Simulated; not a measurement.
# Gd: geometry relaxation (part 1 of 2)

- system: Gd (2 atoms in the cell)
- method: DFT, PBE, PAW with the program's default frozen-core files, scalar-relativistic, spin-polarised

The structure was built on a prototype by a generator; it need not be a known phase. It belongs to a series of runs on one base structure; here: bulk cell relaxed. Figures and captions count atoms from 1; the log counts them from 0 in places.

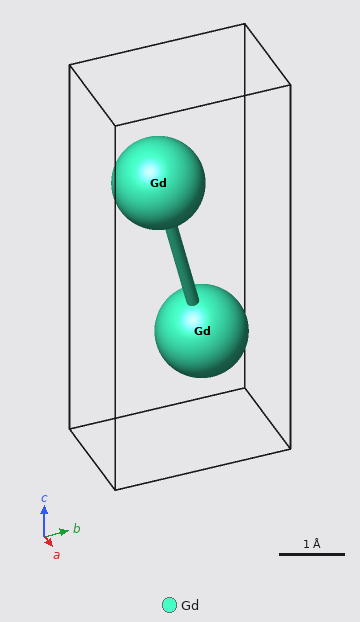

Fig. 1: The starting structure (ball-and-stick view of the cell of the calculation, seen slightly off an axis). An atom can appear more than once, as a periodic image.

The input:
```yaml
crystal:
  lattice:
    - [3.6068698179, 0.0, 0.0]
    - [-1.803434909, 3.1236408905, 0.0]
    - [0.0, 0.0, 5.843129105]
  atoms:
    - { symbol: Gd, position: [0.3333333333, 0.6666666667, 0.25], spin: 7.0 }
    - { symbol: Gd, position: [0.6666666667, 0.3333333333, 0.75], spin: 7.0 }
magnetization:
  spin_polarized: true
kpoints:
  mp_grid: { grid: [14, 14, 8] }
scf:
  occupations: { method: fermi_dirac, width: 0.05 }
hamiltonian:
  xc: pbe
  pseudopotentials: { kind: paw }
output:
  forces: true
  stress: true
  write_density: true
  write_potential: true
  elf: true
  volumetric_format: npy
relax:
  f_tol: 0.005
  max_steps: 40
  cell: {}
```

Hardware: 2 threads of Intel Xeon (Granite Rapids), 32 GiB of memory available, shared host.

Launched with:
```bash
dft run input.yaml --threads 2 --pin off --max-ram 6144MiB --backend cpu --events-out ev --progress --plain --runs-dir out
```

Log:
```
Engine: dft, x86_64-unknown-linux-gnu
Pseudopotentials: kind: paw
Pseudopotential: Gd, paw, valence charge 18, recommended cutoff 420 eV (normal), Gd.paw
Functional definition: PBE
  parameter kappa = 0.804
  parameter beta = 0.06672455060314922
  exchange = pbe_x(kappa = kappa, mu = beta*pi^2/3)
  correlation = pbe_c(beta = beta)
Crystal: 2 atoms, lattice volume = 65.832 Å³
Basis set: ecut = 420 eV, 1279 PW (Γ), exchange–correlation on 50×50×80 points (8 copies of the dense FFT grid, shifted against one another)
Bands: 30, of which v1, the nominal top of the filled ones, is band 18 counted from 1 (17 counted from 0)
Symmetry: 24 space group operations
Space group: P63/mmc (ITA 194), of the structure as read, at distance tolerance 4.0e-5 Å
Magnetic group: BNS 194.263 (UNI 1493), of the structure as read, at distance tolerance 4.0e-5 Å
k-points: 120 of 1568
Non-local potential: Gd, projectors of the file, l = 0: 3, l = 1: 2, l = 2: 2, l = 3: 3
PAW form: soft (Blöchl's): semilocal exchange-correlation on the pseudo side does not see the compensation charge
PAW one-centre angular grid: Gd, 590 points (default); XC on 64 Gauss nodes
Initial density: superposition of atomic densities (chi_scale 0.1, normalization cell)
Starting moments: Σ|m| = 14 μB on 2 of 2 sites
Initial wavefunctions: pseudopotential atomic-orbital guess
Functional: x = pbe(κ = 0.804, μ = 0.2195149727645171), c = pbe(β = 0.06672455060314922)
iter 1 solved again at ethr=1.06e-3 eV; its pass at ethr=3.10e-3 eV (dr2=3.81e-1 eV) is discarded
SCF iter   1: F=—  HF=-18663.953458 eV  |F-HF|=—  |Δ(HF+E_count)|=         —  Δρ=2.88e-2 (↑8.11e-3 ↓2.88e-2)  dr2=3.78e-1  dr2_m=1.85e-1  M=14.352 μB ∫|m|=14.352 μB  β_m=0.30  ethr=1.06e-3  ⟨swp⟩=1.0  Hψ=33854  notcnv=0
Mixer restart at iter 1: flushing history
preconditioner: auto → Kerker (q_TF=auto, 2.467 Å⁻¹)  [metal: Δε(μ)=0.002 eV  Ē_g=11.088 eV  σ=0.050 eV  W_gap=0.01  n_scr=22 (ndim 8)  ℏωp=25.9 eV  f_vac=0.000  D(μ)=7.76/eV (n_scr^D=110)]
spin=Collinear: Kerker preconditioning applied to the charge; magnetization (m = ρ↑ − ρ↓) channel mixes plain (no charge-response kernel on spin).
SCF iter   2: F=—  HF=-18664.083593 eV  |F-HF|=—  |Δ(HF+E_count)|=   1.30e-1  Δρ=2.43e-2 (↑7.37e-3 ↓2.43e-2)  dr2=2.76e-1  dr2_m=1.35e-1  M=14.452 μB ∫|m|=14.452 μB  β_m=0.38  ethr=1.05e-3  ⟨swp⟩=1.8  Hψ=8277  notcnv=0
SCF iter   3: F=—  HF=-18664.349127 eV  |F-HF|=—  |Δ(HF+E_count)|=   2.66e-1  Δρ=1.19e-2 (↑3.36e-3 ↓1.19e-2)  dr2=9.46e-2  dr2_m=2.69e-2  M=14.864 μB ∫|m|=14.864 μB  β_m=0.55  ethr=7.67e-4  ⟨swp⟩=3.3  Hψ=16123  notcnv=0  defer=2
SCF iter   4: F=—  HF=-18664.436043 eV  |F-HF|=—  |Δ(HF+E_count)|=   8.69e-2  Δρ=3.10e-3 (↑1.65e-3 ↓3.10e-3)  dr2=5.23e-3  dr2_m=1.89e-3  M=15.169 μB ∫|m|=15.169 μB  β_m=0.77  ethr=2.63e-4  ⟨swp⟩=3.0  Hψ=16978  notcnv=0  defer=2
SCF iter   5: F=—  HF=-18664.446681 eV  |F-HF|=—  |Δ(HF+E_count)|=   1.06e-2  Δρ=1.10e-3 (↑7.49e-4 ↓1.10e-3)  dr2=1.06e-3  dr2_m=3.63e-4  M=15.259 μB ∫|m|=15.259 μB  β_m=0.89  ethr=1.45e-5  ⟨swp⟩=2.2  Hψ=15123  notcnv=0  defer=6
SCF iter   6: F=—  HF=-18664.448289 eV  |F-HF|=—  |Δ(HF+E_count)|=   1.61e-3  Δρ=2.59e-4 (↑2.47e-4 ↓2.59e-4)  dr2=3.29e-5  dr2_m=3.09e-5  M=15.307 μB ∫|m|=15.307 μB  β_m=0.94  ethr=2.95e-6  ⟨swp⟩=2.0  Hψ=13556  notcnv=0  defer=6
SCF iter   7: F=—  HF=-18664.448520 eV  |F-HF|=—  |Δ(HF+E_count)|=   2.31e-4  Δρ=1.02e-4 (↑7.39e-5 ↓1.02e-4)  dr2=1.00e-5  dr2_m=3.18e-6  M=15.325 μB ∫|m|=15.325 μB  β_m=0.97  ethr=9.15e-8  ⟨swp⟩=2.7  Hψ=12529  notcnv=0  defer=6
SCF iter   8: F=—  HF=-18664.448547 eV  |F-HF|=—  |Δ(HF+E_count)|=   2.66e-5  Δρ=4.37e-5 (↑2.22e-5 ↓4.37e-5)  dr2=2.04e-6  dr2_m=4.85e-7  M=15.330 μB ∫|m|=15.330 μB  β_m=0.99  ethr=2.78e-8  ⟨swp⟩=2.5  Hψ=12119  notcnv=0  defer=6
SCF iter   9: F=—  HF=-18664.448551 eV  |F-HF|=—  |Δ(HF+E_count)|=   4.81e-6  Δρ=1.62e-5 (↑8.24e-6 ↓1.62e-5)  dr2=3.51e-7  dr2_m=3.54e-8  M=15.333 μB ∫|m|=15.333 μB  β_m=0.99  ethr=5.67e-9  ⟨swp⟩=2.6  Hψ=12048  notcnv=0  defer=6
SCF iter  10: F=—  HF=-18664.448552 eV  |F-HF|=—  |Δ(HF+E_count)|=   2.79e-7  Δρ=5.35e-6 (↑1.87e-6 ↓5.35e-6)  dr2=1.81e-8  dr2_m=5.47e-9  M=15.332 μB ∫|m|=15.332 μB  β_m=1.00  ethr=9.75e-10  ⟨swp⟩=2.0  Hψ=11780  notcnv=0  defer=6
SCF iter  11: F=-18664.448552 eV  HF=-18664.448552 eV  |F-HF|=7.49e-10  |Δ(HF+E_count)|=   3.67e-8  Δρ=1.82e-6 (↑4.39e-7 ↓1.82e-6)  dr2=2.15e-9  dr2_m=5.15e-10  M=15.332 μB ∫|m|=15.332 μB  ethr=5.04e-11  ⟨swp⟩=6.6  Hψ=43362  notcnv=0
SCF 1 converged in 11 iterations: F = -18664.448552 eV  dr2 = 2.15e-9
  greatest PAW one-centre occupation: 0.999 electrons in one spin orbital (limit 2), on the Gd atom at site 1 (counted from 0), in its partial waves of l = 0
relax step   1: F+E_penalty+E_count = -18664.44855174 eV  Δ(F+E_penalty+E_count) = +0.000e0 eV  max|allowed force component| = 9.252e-18 eV/Å  Δτ_max = 0.0000 Å  P = +0.755 GPa  Ω = 65.832 Å³  (11 SCF iters, dr2 threshold 1.00e-7 eV, accepted)
Crystal: 2 atoms, lattice volume = 67.103 Å³
Basis set: ecut = 420 eV, 1315 PW (Γ), exchange–correlation on 50×50×80 points (8 copies of the dense FFT grid, shifted against one another)
Initial density: handed on by an earlier stage of this run
Starting moments: Σ|m| = 14 μB on 2 of 2 sites; this step starts from the density that it was given
Initial wavefunctions: those handed on with the density
iter 1 solved again at ethr=5.08e-6 eV; its pass at ethr=3.10e-3 eV (dr2=1.83e-3 eV) is discarded
SCF iter   1: F=—  HF=-18664.449037 eV  |F-HF|=—  |Δ(HF+E_count)|=         —  Δρ=4.73e-3 (↑3.04e-3 ↓4.73e-3)  dr2=1.97e-3  dr2_m=9.20e-3  M=15.317 μB ∫|m|=15.317 μB  β_m=0.65  ethr=5.08e-6  ⟨swp⟩=2.0  Hψ=43288  notcnv=0
preconditioner: auto → Kerker (q_TF=auto, 2.459 Å⁻¹)  [metal: Δε(μ)=0.011 eV  Ē_g=11.485 eV  σ=0.050 eV  W_gap=0.06  n_scr=22 (ndim 8)  ℏωp=25.6 eV  f_vac=0.000  D(μ)=3.38/eV (n_scr^D=34)]
spin=Collinear: Kerker preconditioning applied to the charge; magnetization (m = ρ↑ − ρ↓) channel mixes plain (no charge-response kernel on spin).
SCF iter   2: F=—  HF=-18664.452177 eV  |F-HF|=—  |Δ(HF+E_count)|=   3.14e-3  Δρ=1.72e-3 (↑1.68e-3 ↓1.72e-3)  dr2=2.65e-5  dr2_m=1.77e-3  M=15.325 μB ∫|m|=15.325 μB  β_m=0.63  ethr=5.08e-6  ⟨swp⟩=2.5  Hψ=13582  notcnv=0
SCF iter   3: F=—  HF=-18664.452763 eV  |F-HF|=—  |Δ(HF+E_count)|=   5.86e-4  Δρ=6.95e-4 (↑2.33e-4 ↓6.95e-4)  dr2=2.50e-4  dr2_m=1.08e-4  M=15.329 μB ∫|m|=15.329 μB  β_m=0.58  ethr=7.37e-8  ⟨swp⟩=3.2  Hψ=17334  notcnv=0
SCF iter   4: F=—  HF=-18664.452713 eV  |F-HF|=—  |Δ(HF+E_count)|=   5.06e-5  Δρ=8.54e-5 (↑8.54e-5 ↓7.33e-5)  dr2=4.59e-6  dr2_m=2.33e-6  M=15.334 μB ∫|m|=15.334 μB  β_m=0.79  ethr=7.37e-8  ⟨swp⟩=2.8  Hψ=15300  notcnv=0
SCF iter   5: F=—  HF=-18664.452725 eV  |F-HF|=—  |Δ(HF+E_count)|=   1.19e-5  Δρ=3.76e-5 (↑2.74e-5 ↓3.76e-5)  dr2=6.04e-7  dr2_m=3.94e-7  M=15.337 μB ∫|m|=15.337 μB  β_m=0.90  ethr=1.28e-8  ⟨swp⟩=2.0  Hψ=12390  notcnv=0
SCF iter   6: F=—  HF=-18664.452728 eV  |F-HF|=—  |Δ(HF+E_count)|=   3.54e-6  Δρ=2.00e-5 (↑7.61e-6 ↓2.00e-5)  dr2=2.58e-7  dr2_m=7.81e-8  M=15.339 μB ∫|m|=15.339 μB  β_m=0.95  ethr=1.68e-9  ⟨swp⟩=2.1  Hψ=11822  notcnv=0
SCF iter   7: F=—  HF=-18664.452729 eV  |F-HF|=—  |Δ(HF+E_count)|=   5.36e-7  Δρ=6.61e-6 (↑2.86e-6 ↓6.61e-6)  dr2=2.51e-8  dr2_m=1.09e-8  M=15.340 μB ∫|m|=15.340 μB  β_m=0.97  ethr=7.17e-10  ⟨swp⟩=2.0  Hψ=12370  notcnv=0
SCF iter   8: F=-18664.452729 eV  HF=-18664.452729 eV  |F-HF|=2.42e-9  |Δ(HF+E_count)|=   9.75e-8  Δρ=2.26e-6 (↑5.97e-7 ↓2.26e-6)  dr2=4.76e-9  dr2_m=5.82e-10  M=15.340 μB ∫|m|=15.340 μB  ethr=6.98e-11  ⟨swp⟩=7.2  Hψ=45856  notcnv=0
SCF 2 converged in 8 iterations: F = -18664.452729 eV  dr2 = 4.76e-9
relax step   2: F+E_penalty+E_count = -18664.45272892 eV  Δ(F+E_penalty+E_count) = -4.177e-3 eV  max|allowed force component| = 1.388e-17 eV/Å  Δτ_max = 0.0000 Å  P = +0.076 GPa  Ω = 67.103 Å³  energy of the carried Pulay correction = -2.656e-4 eV  (8 SCF iters, dr2 threshold 2.00e-7 eV, accepted)
Crystal: 2 atoms, lattice volume = 67.254 Å³
iter 1 solved again at ethr=1.24e-7 eV; its pass at ethr=3.10e-3 eV (dr2=4.46e-5 eV) is discarded
SCF iter   1: F=—  HF=-18664.452706 eV  |F-HF|=—  |Δ(HF+E_count)|=         —  Δρ=7.64e-4 (↑5.54e-4 ↓7.64e-4)  dr2=3.01e-5  dr2_m=2.65e-4  M=15.338 μB ∫|m|=15.338 μB  β_m=0.65  ethr=1.24e-7  ⟨swp⟩=3.0  Hψ=42511  notcnv=0
preconditioner: auto → Kerker (q_TF=auto, 2.458 Å⁻¹)  [metal: Δε(μ)=0.008 eV  Ē_g=11.478 eV  σ=0.050 eV  W_gap=0.04  n_scr=22 (ndim 8)  ℏωp=25.6 eV  f_vac=0.000  D(μ)=3.31/eV (n_scr^D=34)]
spin=Collinear: Kerker preconditioning applied to the charge; magnetization (m = ρ↑ − ρ↓) channel mixes plain (no charge-response kernel on spin).
SCF iter   2: F=—  HF=-18664.452806 eV  |F-HF|=—  |Δ(HF+E_count)|=   1.01e-4  Δρ=2.82e-4 (↑2.63e-4 ↓2.82e-4)  dr2=1.02e-6  dr2_m=4.55e-5  M=15.339 μB ∫|m|=15.339 μB  β_m=0.65  ethr=8.36e-8  ⟨swp⟩=2.0  Hψ=11675  notcnv=0
SCF iter   3: F=—  HF=-18664.452828 eV  |F-HF|=—  |Δ(HF+E_count)|=   2.22e-5  Δρ=7.58e-5 (↑4.06e-5 ↓7.58e-5)  dr2=5.26e-6  dr2_m=9.81e-7  M=15.339 μB ∫|m|=15.339 μB  β_m=0.55  ethr=2.83e-9  ⟨swp⟩=3.3  Hψ=15876  notcnv=0
SCF iter   4: F=—  HF=-18664.452826 eV  |F-HF|=—  |Δ(HF+E_count)|=   2.64e-6  Δρ=1.14e-5 (↑9.27e-6 ↓1.14e-5)  dr2=1.25e-7  dr2_m=4.79e-8  M=15.339 μB ∫|m|=15.339 μB  β_m=0.78  ethr=2.83e-9  ⟨swp⟩=2.4  Hψ=13456  notcnv=0
SCF iter   5: F=—  HF=-18664.452826 eV  |F-HF|=—  |Δ(HF+E_count)|=   1.33e-7  Δρ=6.18e-6 (↑2.89e-6 ↓6.18e-6)  dr2=2.78e-8  dr2_m=4.67e-9  M=15.339 μB ∫|m|=15.339 μB  β_m=0.79  ethr=3.46e-10  ⟨swp⟩=2.0  Hψ=11702  notcnv=0
SCF iter   6: F=—  HF=-18664.452826 eV  |F-HF|=—  |Δ(HF+E_count)|=   2.12e-8  Δρ=3.32e-6 (↑1.23e-6 ↓3.32e-6)  dr2=5.93e-9  dr2_m=2.10e-9  M=15.339 μB ∫|m|=15.339 μB  β_m=0.89  ethr=7.71e-11  ⟨swp⟩=2.5  Hψ=12091  notcnv=0
SCF iter   7: F=-18664.452826 eV  HF=-18664.452826 eV  |F-HF|=1.18e-8  |Δ(HF+E_count)|=   2.18e-8  Δρ=4.17e-6 (↑6.77e-7 ↓4.17e-6)  dr2=1.08e-8  dr2_m=2.72e-9  M=15.340 μB ∫|m|=15.340 μB  ethr=1.65e-11  ⟨swp⟩=6.2  Hψ=42464  notcnv=0
SCF 3 converged in 7 iterations: F = -18664.452826 eV  dr2 = 1.08e-8
relax step   3: F+E_penalty+E_count = -18664.45282601 eV  Δ(F+E_penalty+E_count) = -9.709e-5 eV  max|allowed force component| = 9.252e-18 eV/Å  Δτ_max = 0.0000 Å  P = -0.003 GPa  Ω = 67.254 Å³  energy of the carried Pulay correction = -2.971e-4 eV  (7 SCF iters, dr2 threshold 5.04e-8 eV, accepted)
Initial wavefunctions: pseudopotential atomic-orbital guess (no wavefunctions were taken with the density)
iter 1 solved again at ethr=3.52e-8 eV; its pass at ethr=3.10e-3 eV (dr2=1.27e-5 eV) is discarded
SCF iter   1: F=—  HF=-18664.453155 eV  |F-HF|=—  |Δ(HF+E_count)|=         —  Δρ=2.41e-5 (↑8.31e-6 ↓2.41e-5)  dr2=3.14e-8  dr2_m=1.51e-7  M=15.340 μB ∫|m|=15.340 μB  β_m=0.65  ethr=3.52e-8  ⟨swp⟩=3.9  Hψ=49487  notcnv=0
preconditioner: auto → Kerker (q_TF=auto, 2.458 Å⁻¹)  [metal: Δε(μ)=0.007 eV  Ē_g=11.477 eV  σ=0.050 eV  W_gap=0.03  n_scr=22 (ndim 8)  ℏωp=25.6 eV  f_vac=0.000  D(μ)=3.30/eV (n_scr^D=34)]
spin=Collinear: Kerker preconditioning applied to the charge; magnetization (m = ρ↑ − ρ↓) channel mixes plain (no charge-response kernel on spin).
SCF iter   2: F=—  HF=-18664.453155 eV  |F-HF|=—  |Δ(HF+E_count)|=   1.88e-8  Δρ=1.02e-5 (↑4.12e-6 ↓1.02e-5)  dr2=2.24e-8  dr2_m=2.36e-8  M=15.340 μB ∫|m|=15.340 μB  β_m=0.63  ethr=8.73e-11  ⟨swp⟩=2.8  Hψ=13702  notcnv=0
SCF iter   3: F=—  HF=-18664.453155 eV  |F-HF|=—  |Δ(HF+E_count)|=   5.50e-8  Δρ=2.00e-6 (↑1.13e-6 ↓2.00e-6)  dr2=3.95e-10  dr2_m=1.14e-9  M=15.340 μB ∫|m|=15.340 μB  β_m=0.56  ethr=6.22e-11  ⟨swp⟩=2.0  Hψ=12407  notcnv=0
SCF iter   4: F=—  HF=-18664.453155 eV  |F-HF|=—  |Δ(HF+E_count)|=   1.71e-9  Δρ=7.46e-7 (↑3.50e-7 ↓7.46e-7)  dr2=5.02e-10  dr2_m=1.20e-10  M=15.340 μB ∫|m|=15.340 μB  β_m=0.78  ethr=1.10e-12  ⟨swp⟩=2.6  Hψ=13618  notcnv=0
SCF iter   5: F=—  HF=-18664.453155 eV  |F-HF|=—  |Δ(HF+E_count)|=  1.67e-10  Δρ=7.26e-8 (↑5.67e-8 ↓7.26e-8)  dr2=9.92e-12  dr2_m=3.89e-13  M=15.340 μB ∫|m|=15.340 μB  β_m=0.89  ethr=1.10e-12  ⟨swp⟩=2.0  Hψ=12103  notcnv=0
SCF iter   6: F=-18664.453155 eV  HF=-18664.453155 eV  |F-HF|=7.28e-12  |Δ(HF+E_count)|=  7.28e-12  Δρ=1.23e-7 (↑2.89e-8 ↓1.23e-7)  dr2=9.35e-12  dr2_m=1.77e-12  M=15.340 μB ∫|m|=15.340 μB  ethr=1.00e-12  ⟨swp⟩=5.1  Hψ=30942  notcnv=0
SCF 4 converged in 6 iterations: F = -18664.453155 eV  dr2 = 9.35e-12
relax step   4: F+E_penalty+E_count = -18664.45315480 eV  Δ(F+E_penalty+E_count) = -3.288e-4 eV  max|allowed force component| = 9.252e-18 eV/Å  Δτ_max = 0.0000 Å  P = +0.003 GPa  Ω = 67.254 Å³  stress off target by 1.45e-2 GPa  SCF on the basis re-selected at this cell (its energy is not comparable with the rows above)  (6 SCF iters)
```

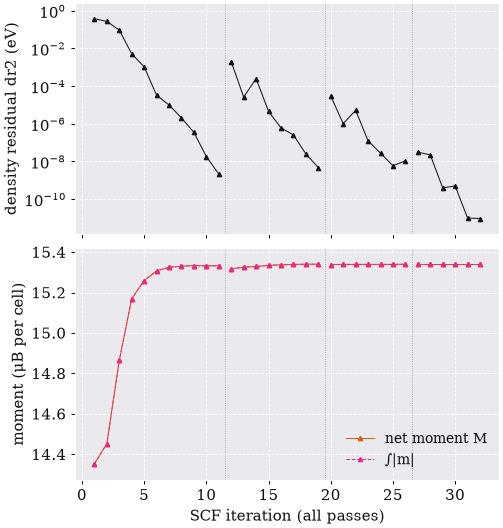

Fig. 2: Convergence of the self-consistent field: density residual dr2 and magnetic moment against the SCF iteration. The dotted lines part the SCF passes of the relaxation: geometry steps, rejected trials and re-solves on a re-selected basis. The passes take 11, 8, 7 and 6 iterations. The net moment goes from 14.4 to 15.3 μB per cell.

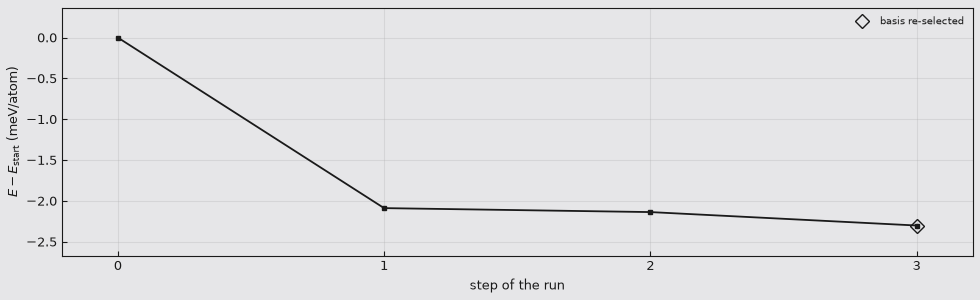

Fig. 3: Progress of the relaxation, step by step (the first geometry is step 0 here and step 1 in the log).

Run time: the run behind this (2 atoms in its input) needed 32 s on 2 threads of Intel Xeon 6975P-C (Granite Rapids). The machine was shared, so the time is rough. The program was a development build.
